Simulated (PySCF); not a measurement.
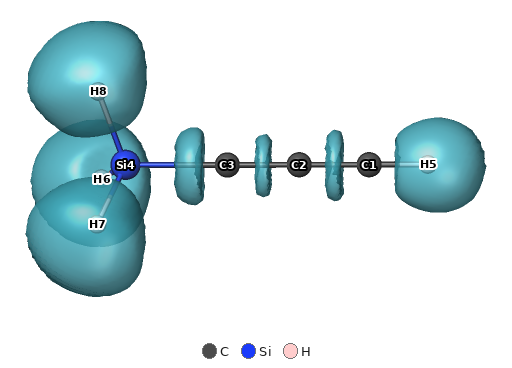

C3H4Si (triplet). Isosurface of the ELF at 0.85 (cyan), seen across its widest extent. Core shells and regions of very low density are left out.

Geometry: GFN2-xTB.

Theory: UKS B3LYP, pcH-1 on C H Si, non-relativistic, mean-field spin-orbit, GIAO in PySCF 2.14.0, density-fitted response routines.

The calculation's input:

```
{"job": {"kind": "epr", "basis": "pcH-1"}, "charge": 0, "multiplicity": 3}
C      2.497303     0.402891     0.949997
C      1.340266     0.215897     0.516598
C      0.153666     0.026900     0.068171
Si    -1.532217    -0.245636    -0.557695
H      3.466388     0.559416     1.317077
H     -1.947363     0.928705    -1.334530
H     -1.533753    -1.439358    -1.411887
H     -2.435232    -0.439403     0.583185
```

Launched as:

```sh
OMP_NUM_THREADS=1 python probes_run.py task.json out
```

> Identify the bonds, lone pairs and shells in this picture.

The surface consists of two regions between bonded C–C atoms (shared pairs), one region between bonded C–Si atoms (shared pairs) and four regions around hydrogen nuclei.

Values along some short contacts:
C–C (1.25 Å): the ELF peaks at about 0.90 between the atoms (a short, multiple covalent bond). C–Si (1.82 Å): the ELF peaks at about 0.95 between the atoms, as expected for a shared electron pair.

The PySCF run behind this (8 atoms in its input) took 36 s on one thread of AMD EPYC, with a peak memory of 0.57 GiB. The host was shared with other jobs.
